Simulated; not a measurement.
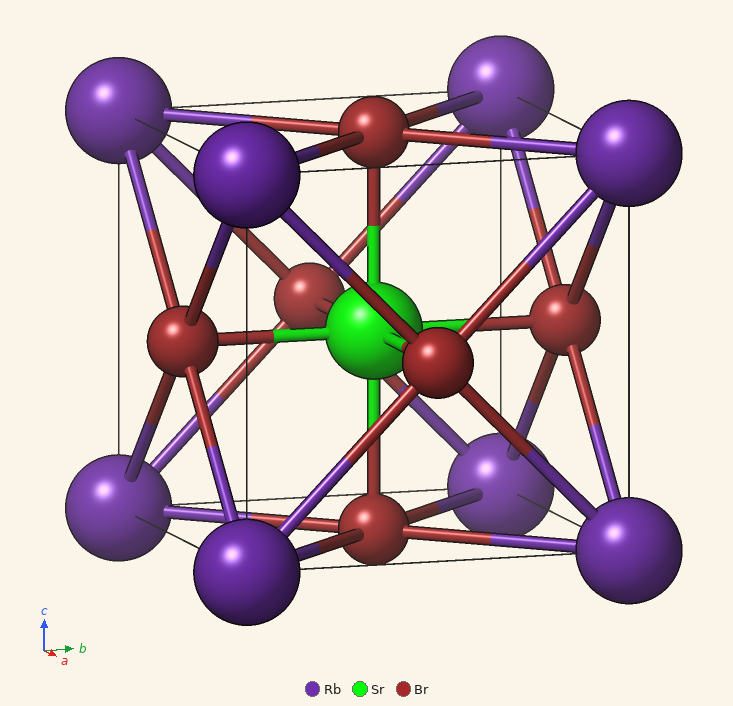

Ball-and-stick representation of a periodic structure, projected slightly off an axis. One conventional unit cell is outlined, and atoms on its boundary appear in each equivalent place.

RbSrBr$_{3}$, cubic perovskite, space group Pm-3m (No. 221), a = 5.946 Å, b = 5.946 Å, c = 5.946 Å, α = 90.00°, β = 90.00°, γ = 90.00°. The cell started as a structure type filled with these elements by a generator (whether the compound takes this form wasn't checked). Earlier steps of the study may have refined or changed the cell and positions. It was run through an electronic-structure code as a DFT input.

This one geometry was computed with an electronic-structure code (DFT, plane waves, PAW) at three levels of theory: HSE06, r2SCAN and PBE. It was relaxed beforehand with r2SCAN.

How does the band gap change with the level of theory?

PBE: a gap of 3.92 eV, indirect; r2SCAN: a gap of 4.60 eV, indirect; HSE06: a gap of 5.04 eV, indirect.

Collect the results in a table.

| level | cutoff (eV) | k-mesh of the run's cell | gap (eV) | pressure (GPa) |
| --- | --- | --- | --- | --- |
| HSE06 | 420 | 4×4×4 | 5.04 | 0.2 |
| r2SCAN | 500 | 4×4×4 | 4.60 | 0.0 |
| PBE | 420 | 4×4×4 | 3.92 | 0.5 |

Gaps are taken on the k-mesh, the band path or extra points of each run.

Wall times with 5 atoms in the input: PBE single point, 9.4 s; r2SCAN single point, 23 s; HSE06 single point, 7.4 min. They ran on 2 threads (processor not recorded). Each time covers all that its run computed. The program was a development build.
